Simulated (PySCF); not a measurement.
**C₆H₁₁ClOSi (SMILES C=C(C)CC(=O)[SiH2]CCl): density, localisation and related maps**

Input

```
{"job": {"kind": "nmr", "xc": "PBE0", "basis": "pcSseg-1"}, "charge": 0, "multiplicity": 1}
C     -1.996113     0.898845     0.884853
C     -1.740122    -0.006716    -0.046744
C     -2.222584    -1.420049     0.020665
C     -0.882579     0.310180    -1.247141
C      0.491532    -0.220442    -0.897743
O      0.789232    -1.378982    -1.083324
Si     1.742607     0.994138    -0.076632
C      3.099558    -0.100163     0.691861
Cl     4.380943     0.940614     1.375759
H     -1.639818     1.912119     0.810319
H     -2.595965     0.664795     1.747708
H     -2.977890    -1.594133    -0.745811
H     -1.395497    -2.103260    -0.169902
H     -2.654768    -1.643350     0.992121
H     -0.836797     1.382820    -1.424894
H     -1.269691    -0.208994    -2.125149
H      2.303032     1.841146    -1.131488
H      1.088029     1.800477     0.950790
H      2.732815    -0.718617     1.509080
H      3.578929    -0.750047    -0.037363
```

Run with:

```sh
OMP_NUM_THREADS=1 python probes_run.py task.json out
```

Geometry: GFN2-xTB.

Level of theory: PBE0/pcSseg-1, SCF density, gas phase, non-relativistic in PySCF 2.14.0.

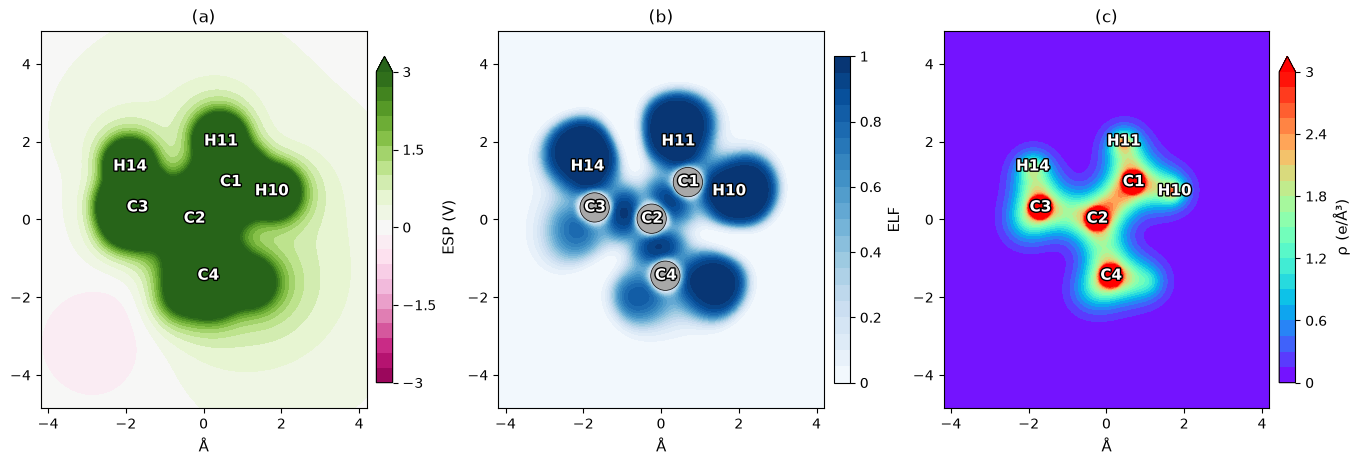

Figure 1. (a) electrostatic potential; (b) electron localisation function; (c) electron density on the plane of atoms H10, C1 and H11. Grey discs cover the atomic cores in the ELF map.

> What does the map show?

The plane passes through C and H nuclei.
C–C (1.32 Å): ρ at the midpoint is about 2.3 e/Å³; the ELF peaks at about 0.90 between the atoms; a multiple bond.
C–H (1.08 Å): ρ is about 2 e/Å³ halfway; the ELF climbs to about 1 towards the hydrogen, as it does in any bond to H (a covalent bond by its length).
C–C (1.49 Å): ρ is about 1.7 e/Å³ halfway; the ELF peaks at about 0.95 between the atoms, as expected for localised, covalent bonding.
The potential has no marked negative region in this plane.

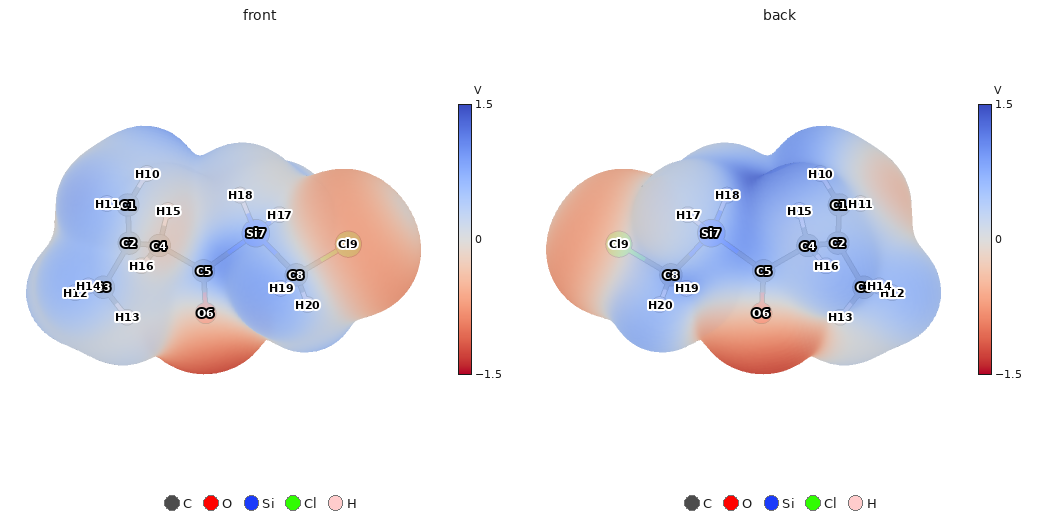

Figure 2. The electrostatic potential painted on the density surface at 0.001 e/bohr³, seen from the front and from behind; the colour scale runs from red (negative) to blue (positive).

> Which sites attract a positive test charge, and which a negative one?

A positive charge is drawn to the negative regions and a negative charge to the positive ones. The most negative region (about −1.2 V) lies over O6, the most positive (about +1.1 V) over Si7 and H15. O6 is a likely acceptor of a hydrogen bond.

Time and hardware: the PBE0/pcSseg-1 NMR shielding run behind this (20 atoms in its input) took 78 s of wall time on one thread of Arm Neoverse V1, with a peak memory of 1 GiB. The host was shared with other jobs.
